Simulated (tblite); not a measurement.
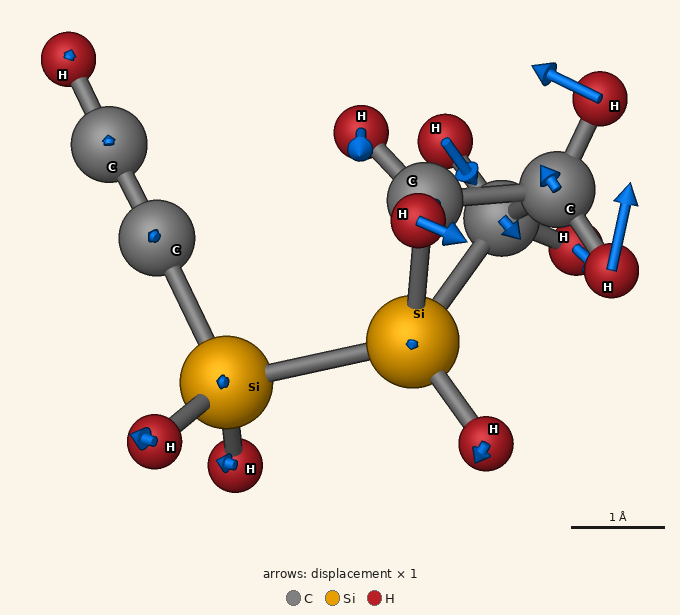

A relaxation of C₅H₁₀Si₂. The starting structure is drawn; blue arrows show the displacements, at their true length. The two geometries are superimposed by the best rigid fit.

Style: ball-and-stick. Shown at a tilt.

Theory: GFN2-xTB geometry optimisation, gas phase (tblite). 

Q: Atoms of which element are displaced furthest, and by how much?

A: Hydrogen: up to 0.99 Å, against 0.35 Å for carbon.

Q: What happened in the run?

A: The largest move after the best rigid fit is that of an H atom, 0.99 Å. Largest moves by element: H 0.99 Å, C 0.35 Å, Si 0.14 Å. Among the contacts that change: Si–Si 2.201 → 2.311 Å, C–Si 1.859 → 1.919 Å, C–Si 1.819 → 1.851 Å, C–H 1.084 → 1.053 Å. Bond angles that change, for instance: C–C–C 86.2° → 100.3°, H–C–H 118.6° → 107.3°, H–C–H 118.0° → 107.9°. Among other motions, torsion angles change about C–C by about 35°, C–Si by about 25°, C–Si by about 25°. The energy falls by 1.237 eV in 85 geometry steps.

Time and hardware: the GFN2-xTB geometry optimisation behind this (17 atoms in its input) took 2.3 s of wall time on one thread of Intel Xeon at 2.5 GHz, with a peak memory of 0.18 GiB. The host was shared with other jobs, which can slow a run.
